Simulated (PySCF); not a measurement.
# BH2F (SMILES BF) at NEVPT2(12,10)/STO-3G

Aim: the vertical singlet–triplet gap of BH2F at NEVPT2(12,10)/STO-3G, from 2 runs. Input form: a Python script.

The calculation is run with PySCF 2.14.0.

7 further runs of the same task are left out: 7 set aside as unsound or not needed.

**1. The structure to begin with**

BH2F: 4 atoms, total charge 0, spin state singlet. SMILES: `BF`. The coordinates come from a PBE0-D4/def2-TZVP relaxation.

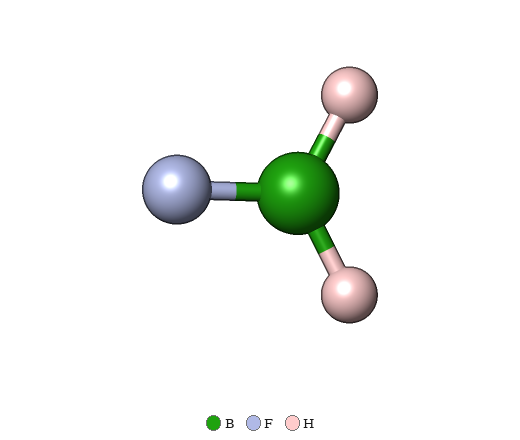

Viewed from a chosen angle; boron green, fluorine light blue, hydrogen pink.

**2. The energy at NEVPT2(12,10)/STO-3G**

job.py

```python
# BF
import numpy
from pyscf import gto, scf, mp, mcscf, mrpt

system = gto.Mole()
system.atom = '''
B     -0.051590    -0.007559    -0.058204
F      2.005377    -0.560682     1.228133
H     -1.913348    -1.226621     0.351867
H      0.064629     1.681100    -1.560158
'''
system.basis = 'sto-3g'
system.spin = 0
system.verbose = 3
system.unit = 'bohr'
system.charge = 0
system.max_memory = 1860
system.build()

mf = scf.RHF(system)
mf.conv_tol = 1e-10
mf.kernel()
if not mf.converged:
    mf = mf.newton().run(mf.mo_coeff, mf.mo_occ)

pt = mp.MP2(scf.addons.convert_to_uhf(mf)).run()
noons, natorbs = mcscf.addons.make_natural_orbitals(pt)
print('natural occupations', numpy.round(noons[:40], 4))
cas = mcscf.CASSCF(mf, 10, 12)
cas.fix_spin_(ss=0.0)
cas.natorb = True
cas.kernel(natorbs)
e_pt2 = mrpt.NEVPT(cas).kernel()
e_tot = cas.e_tot + e_pt2
print('E(%s) = %.9f' % ('NEVPT2', e_tot))
```

Launch:

```bash
$ OMP_NUM_THREADS=1 python job.py
```

What it wrote:

```text
converged SCF energy = -123.601509941467
E(UMP2) = -123.664548287638  E_corr = -0.0630383461705099
E(SCS-UMP2) = -123.668681066183  E_corr = -0.0671711247160429
natural occupations [2.     1.9999 1.9996 1.9969 1.9906 1.99   1.9852 1.9836 0.0186 0.0156
 0.0102 0.0098]
CASSCF energy = -123.685627921305
CASCI E = -123.685627921305  E(CI) = -42.1154239656272  S^2 = 0.0000000
Sr    (-1)',   E = -0.00000000000000
Si    (+1)',   E = -0.00024451444553
Sijrs (0)  ,   E = 0.00000000000000
Sijr  (+1) ,   E = -0.00000000000000
Srsi  (-1) ,   E = -0.00000000000000
Srs   (-2) ,   E = 0.00000000000000
Sij   (+2) ,   E = -0.00019273138602
Sir   (0)' ,   E = -0.00000000000000
Nevpt2 Energy = -0.000437245831556
E(NEVPT2) = -123.686065167
```

It took 26 s on 1 thread of Arm Neoverse V1, shared host; peak memory 0.16 GiB.

**3. The triplet, same level**

job.py

```python
import numpy
from pyscf import gto, scf, mp, mcscf, mrpt

mol = gto.M(
    atom='''
B       -0.027300      -0.004000      -0.030800
F        1.061200      -0.296700       0.649900
H       -1.012500      -0.649100       0.186200
H        0.034200       0.889600      -0.825600
''',
    max_memory=1860,
    spin=2,
    verbose=3,
    basis='sto-3g',
    charge=0,
)

mf = scf.ROHF(mol)
mf.conv_tol = 1e-10
mf.kernel()
if not mf.converged:
    mf = mf.newton().run(mf.mo_coeff, mf.mo_occ)

pt = mp.MP2(scf.addons.convert_to_uhf(mf)).run()
noons, natorbs = mcscf.addons.make_natural_orbitals(pt)
print('natural occupations', numpy.round(noons[:40], 4))
cas = mcscf.CASSCF(mf, 10, 12)
cas.fix_spin_(ss=2.0)
cas.natorb = True
cas.kernel(natorbs)
e_pt2 = mrpt.NEVPT(cas).kernel()
e_final = cas.e_tot + e_pt2
print('Final energy', e_final)
```

Launch:

```bash
$ OMP_NUM_THREADS=1 python job.py
```

What it wrote:

```text
converged SCF energy = -123.365701283001
E(UMP2) = -123.409759932497  E_corr = -0.0440586494961742
E(SCS-UMP2) = -123.412187037672  E_corr = -0.046485754670616
natural occupations [2.     1.9999 1.9997 1.9981 1.9933 1.9884 1.9871 1.0051 1.0017 0.0117
 0.0076 0.0074]
CASSCF energy = -123.443709244198
CASCI E = -123.443709244198  E(CI) = -41.8911133913387  S^2 = 2.0000000
Sr    (-1)',   E = -0.00000000000000
Si    (+1)',   E = -0.00028974918047
Sijrs (0)  ,   E = 0.00000000000000
Sijr  (+1) ,   E = -0.00000000000000
Srsi  (-1) ,   E = -0.00000000000000
Srs   (-2) ,   E = 0.00000000000000
Sij   (+2) ,   E = -0.00019761057746
Sir   (0)' ,   E = -0.00000000000000
Nevpt2 Energy = -0.000487359757929
Final energy -123.44419660395639
```

It took 21 s on 1 thread of Arm Neoverse V1, shared host; peak memory 0.16 GiB.

**4. Summary of results**

At NEVPT2(12,10)/STO-3G:

| quantity | value |
| --- | --- |
| singlet: total energy | -123.68607 Eh |
| singlet: dipole moment (Hartree–Fock density) | 0.20 D |
| singlet: HOMO energy (Hartree–Fock orbitals) | -10.94 eV |
| singlet: LUMO energy (Hartree–Fock orbitals) | 7.50 eV |
| singlet: HOMO–LUMO gap (Hartree–Fock orbitals) | 18.43 eV |
| triplet: total energy | -123.44420 Eh |
| triplet: dipole moment (Hartree–Fock density) | 2.17 D |
| vertical energy of the triplet above the singlet | 6.582 eV |

**Reading.** At this shape the triplet lies 6.58 eV (152 kcal/mol) above the singlet. In a minimal basis such a difference can be off by several eV, whatever the method.
